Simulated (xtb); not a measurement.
# Energy and gradient calculation, with input and output: C3H5AlS

C3H5AlS, SMILES C=[C]1[S][Al]1[CH3], computed with GFN2-xTB (xtb 6.7.1 later snapshot).

The geometry comes from this level: GFN2-xTB.

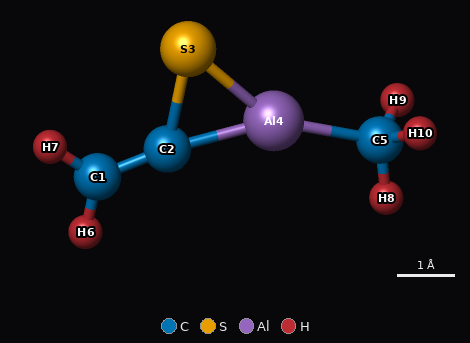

The input geometry (ball-and-stick view, seen at a tilt; atoms are numbered from 1 in the order of the input). Sticks mark near contacts.

Input file (coord):
```
$coord
     -1.275773003996     -2.538034466201     -4.149177165535  c
     -0.506900135670     -1.685106579851     -1.932698496700  c
      0.939080500372     -4.023982809778      0.518956588345  s
      0.480311689096      0.011659610189      1.161520162501  al
      0.843346974898      3.044027533331      3.326957328710  c
     -2.081495531753     -1.257593838677     -5.518661688051  h
     -1.145589771271     -4.500798505544     -4.702640152915  h
      0.324636050949      4.760711436725      2.295828268808  h
     -0.368288724428      2.921951225680      5.003711319090  h
      2.790671951802      3.267166394127      3.996203835746  h
$end
```

File input.inp:
```
$chrg 0
$spin 0
$end
```

Machine: 1 thread of Arm Neoverse V2, 112 GiB of memory available, shared host.

Run as:
```bash
xtb coord --gfn 2 --acc 1 -I input.inp --grad > coord.out
```

The program's output:
```
* xtb version 6.7.1
   ID    Z sym.   atoms
    1    6 c      1, 2, 5
    2   16 s      3
    3   13 al     4
    4    1 h      6-10

           -------------------------------------------------
          |                Calculation Setup                |
           -------------------------------------------------

          program call               : xtb coord --gfn 2 --acc 1 -I input.inp --grad
          coordinate file            : coord
          omp threads                :                     1

           -------------------------------------------------
          |                 G F N 2 - x T B                 |
           -------------------------------------------------

      * Hamiltonian:
        H0-scaling (s, p, d)           1.850000    2.230000    2.230000
        zeta-weighting                 0.500000
      * Dispersion:
        s8                             2.700000
        a1                             0.520000
        a2                             5.000000
        s9                             5.000000
      * Repulsion:
        kExp                           1.500000    1.000000
        rExp                           1.000000
      * Coulomb:
        alpha                          2.000000
        third order                    shell-resolved
        anisotropic                    true
        a3                             3.000000
        a5                             4.000000
        cn-shift                       1.200000
        cn-exp                         4.000000
        max-rad                        5.000000

          ...................................................
          :                      SETUP                      :
          :.................................................:
          :  # basis functions                  37          :
          :  # atomic orbitals                  35          :
          :  # shells                           17          :
          :  # electrons                        26          :
          :  max. iterations                   250          :
          :  Hamiltonian                  GFN2-xTB          :
          :  restarted?                      false          :
          :  GBSA solvation                  false          :
          :  PC potential                    false          :
          :  electronic temp.          300.0000000     K    :
          :  accuracy                    1.0000000          :
          :  -> integral cutoff          0.2500000E+02      :
          :  -> integral neglect         0.1000000E-07      :
          :  -> SCF convergence          0.1000000E-05 Eh   :
          :  -> wf. convergence          0.1000000E-03 e    :
          :  Broyden damping             0.4000000          :
          :  net charge                          0          :
          :  unpaired electrons                  0          :
          ...................................................

 iter      E             dE          RMSdq      gap      omega  full diag
   1    -13.3294015 -0.133294E+02  0.166E+01    3.31       0.0  T
   2    -13.3737507 -0.443492E-01  0.107E+01    2.70       1.0  T
   3    -13.3594025  0.143483E-01  0.493E+00    2.65       1.0  T
   4    -13.3839441 -0.245417E-01  0.107E+00    2.33       1.0  T
   5    -13.3871465 -0.320239E-02  0.723E-01    2.53       1.0  T
   6    -13.3882390 -0.109247E-02  0.490E-01    2.54       1.0  T
   7    -13.3882368  0.218314E-05  0.254E-01    2.51       1.0  T
   8    -13.3883123 -0.755227E-04  0.137E-01    2.53       1.0  T
   9    -13.3883358 -0.235163E-04  0.642E-02    2.54       1.0  T
  10    -13.3883448 -0.900718E-05  0.324E-02    2.52       1.0  T
  11    -13.3883483 -0.344103E-05  0.142E-02    2.53       2.2  T
  12    -13.3883487 -0.438054E-06  0.118E-03    2.53      26.9  T
  13    -13.3883487  0.184380E-08  0.963E-04    2.53      32.8  T
  14    -13.3883487 -0.243444E-08  0.229E-04    2.53     138.4  T

   *** convergence criteria satisfied after 14 iterations ***

         #    Occupation            Energy/Eh            Energy/eV
      -------------------------------------------------------------
         1        2.0000           -0.6736898             -18.3320
       ...           ...                  ...                  ...
         7        2.0000           -0.4827302             -13.1358
         8        2.0000           -0.4749174             -12.9232
         9        2.0000           -0.4292657             -11.6809
        10        2.0000           -0.4150107             -11.2930
        11        2.0000           -0.3882650             -10.5652
        12        2.0000           -0.3540014              -9.6329
        13        2.0000           -0.3528043              -9.6003 (HOMO)
        14                         -0.2598775              -7.0716 (LUMO)
        15                         -0.2249600              -6.1215
        16                         -0.1730744              -4.7096
        17                         -0.1678333              -4.5670
        18                         -0.1583307              -4.3084
       ...                                ...                  ...
        35                          1.3888361              37.7922
      -------------------------------------------------------------
                  HL-Gap            0.0929268 Eh            2.5287 eV
             Fermi-level           -0.3063409 Eh           -8.3360 eV

 SCC (total)                   0 d,  0 h,  0 min,  0.006 sec
 SCC setup                      ...        0 min,  0.000 sec (  0.953%)
 Dispersion                     ...        0 min,  0.000 sec (  0.720%)
 classical contributions        ...        0 min,  0.000 sec (  0.097%)
 integral evaluation            ...        0 min,  0.001 sec ( 12.377%)
 iterations                     ...        0 min,  0.003 sec ( 62.552%)
 molecular gradient             ...        0 min,  0.001 sec ( 22.318%)
 printout                       ...        0 min,  0.000 sec (  0.822%)

         :::::::::::::::::::::::::::::::::::::::::::::::::::::
         ::                     SUMMARY                     ::
         :::::::::::::::::::::::::::::::::::::::::::::::::::::
         :: total energy             -13.212826941163 Eh    ::
         :: gradient norm              0.000735588779 Eh/a0 ::
         :: HOMO-LUMO gap              2.528666091706 eV    ::
         ::.................................................::
         :: SCC energy               -13.388345317194 Eh    ::
         :: -> isotropic ES            0.032433127542 Eh    ::
         :: -> anisotropic ES          0.000168624322 Eh    ::
         :: -> anisotropic XC          0.001897472602 Eh    ::
         :: -> dispersion             -0.005446127875 Eh    ::
         :: repulsion energy           0.175518376031 Eh    ::
         :: add. restraining           0.000000000000 Eh    ::
         :: total charge               0.000000000000 e     ::
         :::::::::::::::::::::::::::::::::::::::::::::::::::::

           -------------------------------------------------
          |                Property Printout                |
           -------------------------------------------------

    * Orbital Energies and Occupations

         #    Occupation            Energy/Eh            Energy/eV
      -------------------------------------------------------------
         1        2.0000           -0.6736898             -18.3320
         2        2.0000           -0.6035676             -16.4239
         3        2.0000           -0.5930207             -16.1369
         4        2.0000           -0.5241525             -14.2629
         5        2.0000           -0.4909706             -13.3600
         6        2.0000           -0.4905251             -13.3479
         7        2.0000           -0.4827302             -13.1358
         8        2.0000           -0.4749174             -12.9232
         9        2.0000           -0.4292657             -11.6809
        10        2.0000           -0.4150107             -11.2930
        11        2.0000           -0.3882650             -10.5652
        12        2.0000           -0.3540014              -9.6329
        13        2.0000           -0.3528043              -9.6003 (HOMO)
        14                         -0.2598775              -7.0716 (LUMO)
        15                         -0.2249600              -6.1215
        16                         -0.1730744              -4.7096
        17                         -0.1678333              -4.5670
        18                         -0.1583307              -4.3084
        19                         -0.1100132              -2.9936
        20                         -0.0922361              -2.5099
        21                          0.0242668               0.6603
        22                          0.0282571               0.7689
        23                          0.0486819               1.3247
        24                          0.0515727               1.4034
       ...                                ...                  ...
        35                          1.3888361              37.7922
      -------------------------------------------------------------
                  HL-Gap            0.0929268 Eh            2.5287 eV
             Fermi-level           -0.3063409 Eh           -8.3360 eV

     #   Z          covCN         q      C6AA      α(0)
     1   6          2.847    -0.074    29.827     8.951
     2   6          2.767    -0.071    29.760     8.934
     3  16          1.799    -0.302   154.149    20.897
     4  13          2.521     0.308    96.608    20.173
     5   6          3.609    -0.200    25.064     7.231
     6   1          0.926     0.037     2.493     2.469
     7   1          0.925     0.049     2.338     2.391
     8   1          0.924     0.081     1.971     2.196
     9   1          0.924     0.086     1.919     2.166
    10   1          0.924     0.088     1.900     2.156

 Mol. C6AA /au·bohr⁶  :       2033.835361
 Mol. C8AA /au·bohr⁸  :      84898.840377
 Mol. α(0) /au        :         77.564347

Wiberg/Mayer (AO) data.
largest (>0.10) Wiberg bond orders for each atom

 ---------------------------------------------------------------------------
     #   Z sym  total        # sym  WBO       # sym  WBO       # sym  WBO
 ---------------------------------------------------------------------------
     1   6      3.992 --     2      1.900     7      0.958     6      0.957
     2   6      3.808 --     1      1.900     4      0.945     3      0.898
     3  16      2.330 --     4      1.198     2      0.898
     4  13      3.566 --     3      1.198     5      1.076     2      0.945
     5   6      3.951 --     4      1.076     8      0.914     9      0.907
                            10      0.906
     6   1      0.998 --     1      0.957
     7   1      0.995 --     1      0.958
     8   1      0.993 --     5      0.914
     9   1      0.992 --     5      0.907
    10   1      0.992 --     5      0.906
 ---------------------------------------------------------------------------

Topologies differ in total number of bonds
Writing topology from bond orders to xtbtopo.mol

molecular dipole:
                 x           y           z       tot (Debye)
 q only:       -0.067       1.576       0.513
   full:       -0.115       1.832       0.511       4.842
molecular quadrupole (traceless):
                xx          xy          yy          xz          yz          zz
 q only:        0.515       2.266      -4.489       0.852       3.254       3.973
  q+dip:       -1.556       3.702      -4.828       2.032       7.571       6.384
   full:        2.253       3.439      -7.187       0.175       3.961       4.934

           -------------------------------------------------
          | TOTAL ENERGY              -13.212826941163 Eh   |
          | GRADIENT NORM               0.000735588779 Eh/α |
          | HOMO-LUMO GAP               2.528666091706 eV   |
           -------------------------------------------------

------------------------------------------------------------------------
------------------------------------------------------------------------
 total:
 *  cpu-time:     0 d,  0 h,  0 min,  0.012 sec
 * ratio c/w:     1.000 speedup
 SCF:
 *  cpu-time:     0 d,  0 h,  0 min,  0.006 sec
 * ratio c/w:     1.000 speedup
```

Standard error:
```
normal termination of xtb
```

Results in brief:

```tsv
quantity	value
outcome	converged
electrons treated	26
total energy	−13.212827 hartree
dispersion energy	−0.005446 hartree
basis functions	37
largest force	0.023 eV/Å
HOMO	−9.60 eV
LUMO	−7.07 eV
dipole moment	4.84 D
peak memory	0.073 GiB
```
